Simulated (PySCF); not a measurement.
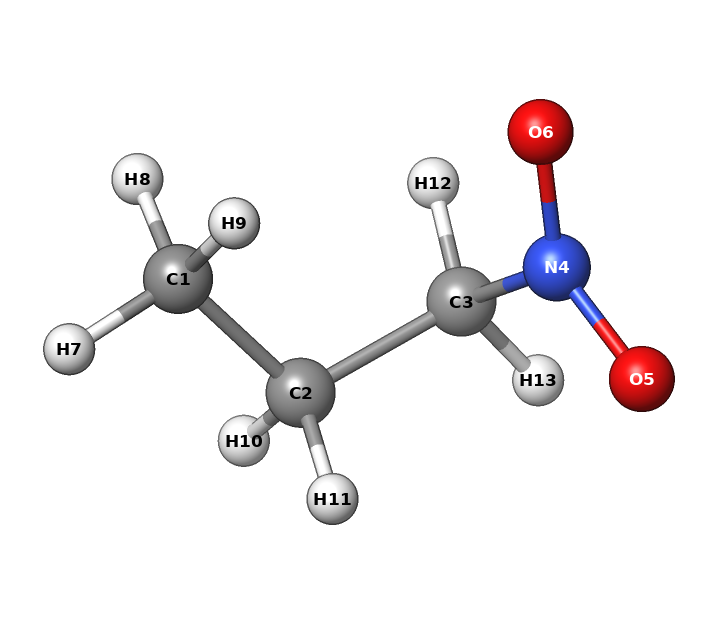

The geometry was computed by an optimisation with GFN2-xTB. No frequency run is at hand to confirm it as a minimum. Level of theory: delta-SCF UKS SCAN, pcX-2 on the ionised atom, pcseg-1 elsewhere, spin-free X2C (PySCF 2.14.0).

Give the core-electron binding energies (to vacuum) of C1 1s, C2 1s, C3 1s, N4 1s, O5 1s.

| atom | level | binding energy (eV) |
| --- | --- | --- |
| C1 | 1s | 291.0 |
| C2 | 1s | 291.5 |
| C3 | 1s | 292.5 |
| N4 | 1s | 411.9 |
| O5 | 1s | 538.9 |

Cost: the PySCF run behind this (13 atoms in its input) took 67 s on one thread (processor not recorded).
